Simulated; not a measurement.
## Single-point calculation of C$_{2}$H$_{7}$NSi (charge +1)

The run: single-point calculation of C$_{2}$H$_{7}$NSi, charge +1, multiplicity 2. Method and program: HF/3-21G, UHF.

The geometry is that of the parent species in another charge or spin state. The geometry comes from this level: PBE0-D4/def2-TZVP.

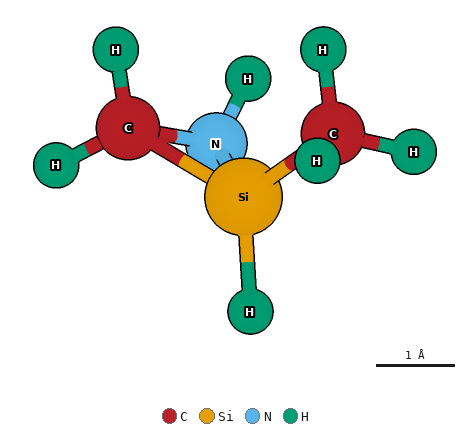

Fig. 1: The input geometry (ball-and-stick view, seen at a tilt).

## Input file
```yaml
crystal:
  periodic: [false, false, false]
  atoms:
    - {symbol: C, position_ang: [-1.036100, 1.301900, 0.023300]}
    - {symbol: Si, position_ang: [0.162000, 0.063800, -0.677700]}
    - {symbol: C, position_ang: [1.268500, -0.872400, 0.436600]}
    - {symbol: N, position_ang: [0.134900, -1.596100, -0.226100]}
    - {symbol: H, position_ang: [-1.988400, 1.272100, -0.512200]}
    - {symbol: H, position_ang: [-1.226700, 1.097000, 1.078700]}
    - {symbol: H, position_ang: [-0.638000, 2.316300, -0.063800]}
    - {symbol: H, position_ang: [0.496100, 0.327000, -2.096500]}
    - {symbol: H, position_ang: [1.173200, -0.684400, 1.506500]}
    - {symbol: H, position_ang: [2.252700, -1.245000, 0.163500]}
    - {symbol: H, position_ang: [-0.532700, -2.037100, 0.388100]}
basis:
  gaussian:
    orbitals: 3-21G.json
total_charge: 1
magnetization:
  spin_polarized: true
  initial_magnetization: 1
hamiltonian:
  xc: hf
accuracy: high
output: {orbitals: {seedname: orbitals}}
```

Run on 1 thread of Intel Xeon @ 2.50GHz (Skylake/Cascade Lake), 32 GiB of memory available, shared host.

Command:
```bash
dft run input.yaml --threads 1 --pin off --max-ram 2610MiB --events-out events.jsonl --progress --plain --runs-dir runs
```

## Output
```
Functional definition: HF
  name "HF"
  exchange = exact_x
  correlation = 0
1343 factors; integrals over basis functions are off by at most 7.9e-9 eV
mean field evaluation 1: about -11441.1562 eV, gradient 2.5e1 eV
mean field evaluation 2: about -11441.4602 eV, gradient 2.5e1 eV
mean field evaluation 4: about -11444.5491 eV, gradient 2.8e0 eV
mean field evaluation 8: about -11445.1385 eV, gradient 8.5e-1 eV
mean field evaluation 16: about -11445.1850 eV, gradient 1.2e-4 eV
mean field evaluation 32: about -11441.0851 eV, gradient 1.9e1 eV
mean field -11445.18498371 eV, -420.6027903262 hartree, gradient 2.2e-8 eV, S^2 0.760638; 0 other end points of the search recorded, 0 dependent functions left out
reference -11445.18498371 eV, -420.6027903262 hartree; 20, 19 occupied and 34, 35 virtual orbitals, 1343 factors
Total energy: -11445.18498371 eV, -420.6027903262 hartree
```

## Results in brief

| quantity | value |
| --- | --- |
| outcome | converged |
| total energy | −420.602790 hartree |
| basis functions | 54 |
| ⟨S²⟩ | 0.761 |
| SCF solution under orbital rotations | stable |
| HOMO (either spin) | −17.22 eV |
| LUMO (either spin) | −5.32 eV |
| wall time | 2.8 s |
| peak memory | 0.17 GiB |
